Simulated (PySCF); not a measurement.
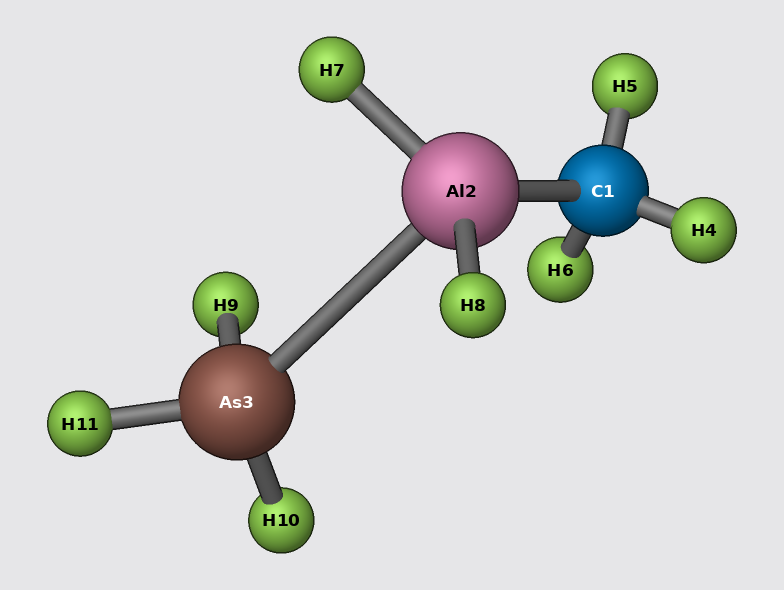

The questions are on isotropic NMR shieldings of the H atoms. Geometry: a frame of a GFN2-xTB molecular-dynamics simulation, not a minimum. Properties computed with GIAO PBE0/pcSseg-1 NMR shielding, non-relativistic, gas phase (PySCF 2.14.0).

Question: Which H atom is the most shielded (lowest chemical shift)?

Answer: H4 (33.05 ppm).

Question: Which H atom is the least shielded (highest chemical shift)?

Answer: H8 (25.74 ppm).

Question: How wide is the range of H shifts?

Answer: 7.31 ppm.

List the isotropic NMR shieldings of the H atoms.

| atom | σ (ppm) |
| --- | --- |
| H4 | 33.05 |
| H5 | 31.48 |
| H6 | 31.82 |
| H7 | 26.38 |
| H8 | 25.74 |
| H9 | 27.40 |
| H10 | 29.82 |
| H11 | 29.88 |

The PBE0/pcSseg-1 NMR shielding run behind this (11 atoms in its input) needed 7.3 s on one thread of Arm Neoverse V1, with a peak memory of 0.64 GiB. The host was shared with other jobs.
